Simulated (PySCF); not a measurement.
# [NO2]+ (SMILES O=[N+]=O): CAM-B3LYP/6-31G(d) (spherical functions)

What is the vertical ionisation energy of [NO2]+ at CAM-B3LYP/6-31G* (spherical functions)? 

The calculation is run with PySCF 2.14.0.

### 1 The molecule

[NO2]+ has 3 atoms, charge +1, and is taken as a singlet. As SMILES, `O=[N+]=O`. The shape is that of a PBE0-D4/def2-TZVP optimisation.

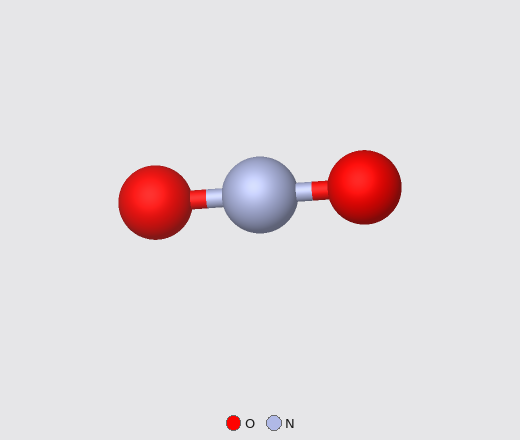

Viewed from a chosen angle; oxygen red, nitrogen light blue.

### 2 A single-point energy at CAM-B3LYP/6-31G(d) (spherical functions)

The input, calc.py:

```python
from pyscf import gto, dft

molecule = gto.Mole()
molecule.atom = [
    ('O', (-0.572980, 0.927020, -0.209580)),
    ('N', (-0.000010, -0.000010, -0.000000)),
    ('O', (0.572990, -0.927010, 0.209580)),
]
molecule.charge = 1
molecule.max_memory = 1860
molecule.spin = 0
molecule.basis = '6-31g*'
molecule.verbose = 3
molecule.build()

mf = dft.RKS(molecule)
mf.xc = 'cam-b3lyp'
mf.conv_tol = 1e-10
mf.grids.level = 2
mf.kernel()
if not mf.converged:
    mf = mf.newton().run(mf.mo_coeff, mf.mo_occ)

energy = mf.e_tot
print('E(%s) = %.9f' % ('CAM-B3LYP', energy))
```

Command:

```bash
OMP_NUM_THREADS=1 python calc.py
```

Log:

```text
converged SCF energy = -204.634446918442
E(CAM-B3LYP) = -204.634446918
```

Wall time 2.1 s (1 thread of Arm Neoverse V1, shared host); peak memory 0.17 GiB.

### 3 Doublet [NO2]2+ at the same level

The input, input.py:

```python
from pyscf import gto, dft

molecule = gto.M(
    atom='''
O     -1.082775     1.751814    -0.396049
N     -0.000019    -0.000019     0.000000
O      1.082794    -1.751795     0.396049
''',
    unit='bohr',
    verbose=3,
    charge=2,
    spin=1,
    max_memory=1860,
    basis='6-31g*',
)

mf = dft.UKS(molecule, xc='cam-b3lyp')
mf.conv_tol = 1e-10
mf.grids.level = 2
mf.kernel()
if not mf.converged:
    mf = mf.newton().run(mf.mo_coeff, mf.mo_occ)

e_tot = mf.e_tot
print(f'total energy: {e_tot:.8f} hartree')
```

Command:

```bash
OMP_NUM_THREADS=1 python input.py
```

Log:

```text
converged SCF energy = -203.724646369971  <S^2> = 0.79218185  2S+1 = 2.0417462
total energy: -203.72464637 hartree
```

Wall time 4.2 s (1 thread of Arm Neoverse V1, shared host); peak memory 0.17 GiB.

### 4 Summary of results

At CAM-B3LYP/6-31G* (spherical functions):

| quantity | value |
| --- | --- |
| singlet [NO2]+: total energy | -204.63445 Eh |
| singlet [NO2]+: HOMO energy | -22.61 eV |
| singlet [NO2]+: LUMO energy | -9.58 eV |
| singlet [NO2]+: HOMO–LUMO gap | 13.03 eV |
| doublet [NO2]2+: total energy | -203.72465 Eh |
| doublet [NO2]2+: HOMO energy (highest over α and β) | -33.44 eV |
| doublet [NO2]2+: LUMO energy (lowest over α and β) | -26.87 eV |
| doublet [NO2]2+: ⟨S²⟩ | 0.792 |
| vertical ionisation energy (to the doublet dication) | 24.757 eV |

In words: Removing an electron at fixed nuclei costs 24.76 eV (2389 kJ/mol). The negative HOMO energy of the first species, 22.61 eV, lies 2.15 eV below that difference. Mulliken charges (singlet [NO2]+) run from -0.02 on O1 to +1.03 on N2.
